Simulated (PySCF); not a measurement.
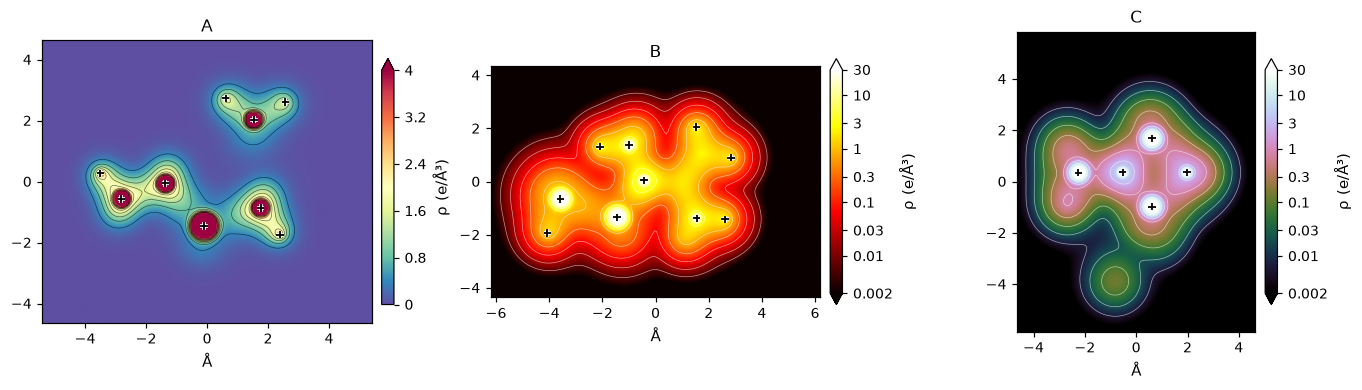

The electron density of 3 systems, each on a plane through atoms (crosses mark nuclei in the plane).

Method: PBE0/pcSseg-1, SCF density, gas phase, non-relativistic in PySCF 2.14.0.

System 1: C$_{5}$H$_{13}$BO$_{2}$Si (SMILES CC[SiH2][C@H]1C=[O+][BH2-]OC1), the plane of atoms C2, C1 and H10. Geometry: GFN2-xTB.

```xyz
22

C     2.9513    0.4510   -0.9551
C     1.4432    0.3485   -0.7381
Si    0.9860   -0.2293    1.0034
C    -0.9311   -0.4089    1.3068
C    -1.4976    0.8998    1.0651
O    -1.9612    1.2948   -0.0141
B    -2.0946    0.3334   -1.2424
O    -1.3478   -0.8935   -0.9941
C    -1.4974   -1.4062    0.2813
H     3.1688    0.7764   -1.9700
H     3.3959    1.1639   -0.2646
H     3.4305   -0.5114   -0.7961
H     1.0125   -0.3380   -1.4693
H     0.9866    1.3211   -0.9379
H     1.5101   -1.5606    1.3336
H     1.4325    0.7314    2.0279
H    -1.0755   -0.7240    2.3393
H    -1.5057    1.6200    1.8926
H    -3.2844    0.1941   -1.3144
H    -1.6181    0.9153   -2.1589
H    -2.5569   -1.5993    0.5232
H    -0.9573   -2.3591    0.3370
```

System 2: CH$_{12}$N$_{2}$Si$_{4}$, the plane of atoms Si3, N6 and Si5. Geometry: GFN2-xTB.

```xyz
19

Si   -2.5919    1.2128    0.6080
N    -1.8001   -0.2898    0.2769
Si   -0.3801   -0.4944   -0.6845
C     0.4033   -2.2288   -0.5683
Si    1.9390   -1.4207    0.2209
N     1.1109    0.1142    0.0273
Si    1.5487    1.7048    0.5308
H    -1.7978    2.1188    1.4447
H    -2.8645    1.8324   -0.6864
H    -3.8278    0.8394    1.3029
H    -1.9492   -1.0084    0.9667
H    -0.6395    0.0976   -1.9941
H    -0.1212   -2.9462    0.0548
H     0.5799   -2.7056   -1.5262
H     2.1927   -1.7514    1.6253
H     3.1701   -1.4718   -0.5670
H     0.7750    2.6508   -0.2757
H     1.2531    1.8961    1.9591
H     2.9895    1.8594    0.3077
```

System 3: C$_{5}$H$_{16}$NPSi (SMILES CN([SiH2]P)C(C)(C)C), the plane of atoms C1, N2 and Si3. Geometry: GFN2-xTB.

```yaml
atoms:
  - { symbol: C, position_ang: [0.7686, -1.6576, 0.1393] }
  - { symbol: N, position_ang: [0.4363, -0.2478, 0.1561] }
  - { symbol: Si, position_ang: [1.6184, 0.9517, -0.1726] }
  - { symbol: P, position_ang: [3.5855, -0.0734, -0.4937] }
  - { symbol: C, position_ang: [-0.9932, 0.0673, 0.1305] }
  - { symbol: C, position_ang: [-1.7772, -0.8737, 1.0545] }
  - { symbol: C, position_ang: [-1.5307, -0.0522, -1.3017] }
  - { symbol: C, position_ang: [-1.2219, 1.4953, 0.6242] }
  - { symbol: H, position_ang: [0.5518, -2.1243, 1.1033] }
  - { symbol: H, position_ang: [1.8345, -1.7759, -0.0572] }
  - { symbol: H, position_ang: [0.2246, -2.1942, -0.6419] }
  - { symbol: H, position_ang: [1.4004, 1.7224, -1.4128] }
  - { symbol: H, position_ang: [1.7171, 1.9065, 0.9447] }
  - { symbol: H, position_ang: [4.2874, 1.1115, -0.5473] }
  - { symbol: H, position_ang: [3.8668, -0.2433, 0.8465] }
  - { symbol: H, position_ang: [-1.3507, -0.8597, 2.0545] }
  - { symbol: H, position_ang: [-1.7784, -1.8944, 0.6837] }
  - { symbol: H, position_ang: [-2.8100, -0.5400, 1.1188] }
  - { symbol: H, position_ang: [-1.3941, -1.0600, -1.6854] }
  - { symbol: H, position_ang: [-2.5916, 0.1830, -1.3287] }
  - { symbol: H, position_ang: [-1.0007, 0.6389, -1.9516] }
  - { symbol: H, position_ang: [-0.8068, 1.6201, 1.6196] }
  - { symbol: H, position_ang: [-0.7591, 2.2182, -0.0388] }
  - { symbol: H, position_ang: [-2.2888, 1.7015, 0.6639] }
```

Question: Match each panel to its system.

Answer: Panel A is system 1, C$_{5}$H$_{13}$BO$_{2}$Si: the plane holds C, Si, B and H. Panel B is system 3, C$_{5}$H$_{16}$NPSi: the plane holds C, N, Si, P and H. C–N (1.45 Å): ρ at the midpoint is about 1.9 e/Å³. Panel C is system 2, CH$_{12}$N$_{2}$Si$_{4}$: the plane holds Si, C and N. Si–N (1.72 Å): ρ is about 1.1 e/Å³ halfway.

Timing: 3 timed runs behind this (PBE0/pcSseg-1 NMR shielding; inputs of 19 to 24 atoms) needed 48 to 68 s of wall time each, on one thread of Arm Neoverse V2. The hosts were shared with other jobs, which can slow a run.
